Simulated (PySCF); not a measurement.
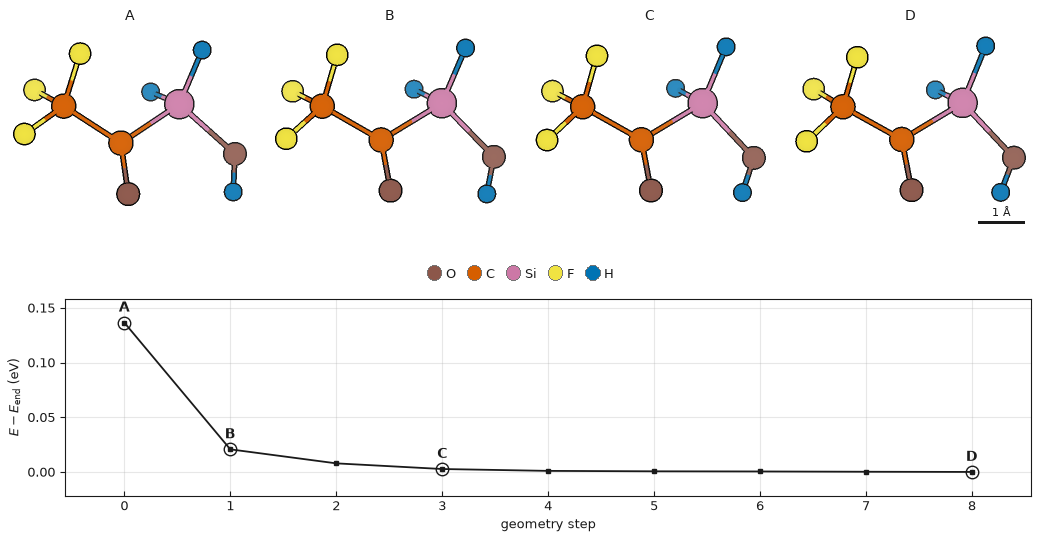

Frames of a relaxation of C₂H₃F₃O₂Si, marked on the history of the run. A ball-and-stick model, seen at a tilt.

The start comes from GFN2-xTB. Its atoms were then displaced at random by about 0.01 Å.

Method: PySCF, PBE0-D3(BJ)/def2-SVP geometry optimisation, gas phase. 

### Describe the path.

Over 8 geometry steps the energy falls by 0.136 eV. An H atom moves most after the best rigid fit: 0.33 Å. Largest moves by element: H 0.33 Å, F 0.17 Å, O 0.14 Å, Si 0.10 Å, C 0.09 Å. Some distances before and after: H–Si 1.451 → 1.488 Å, C–Si 1.914 → 1.944 Å, H–O 0.946 → 0.970 Å, C–F 1.350 → 1.334 Å. Among the angles between lasting bonds that change: Si–O–H 119.9° → 110.8°, Si–C–C 116.2° → 123.0°, C–Si–O 105.9° → 100.5°. From step 0 to 1: an H atom moves most (0.18 Å), energy −0.116 eV. From step 1 to 3: an H atom moves most (0.11 Å), energy −0.018 eV. From step 3 to 8: an F atom moves most (0.06 Å), energy −0.003 eV.

```csv
step,"E − E(0), eV"
0,0.0000
1,-0.1158
2,-0.1286
3,-0.1338
4,-0.1355
5,-0.1359
6,-0.1360
7,-0.1363
8,-0.1364
```

Cost: the PBE0-D3(BJ)/def2-SVP geometry optimisation behind this (11 atoms in its input) took 1.9 min on one thread of Arm Neoverse N1, with a peak memory of 0.55 GiB. The host was shared, so the time is rough.
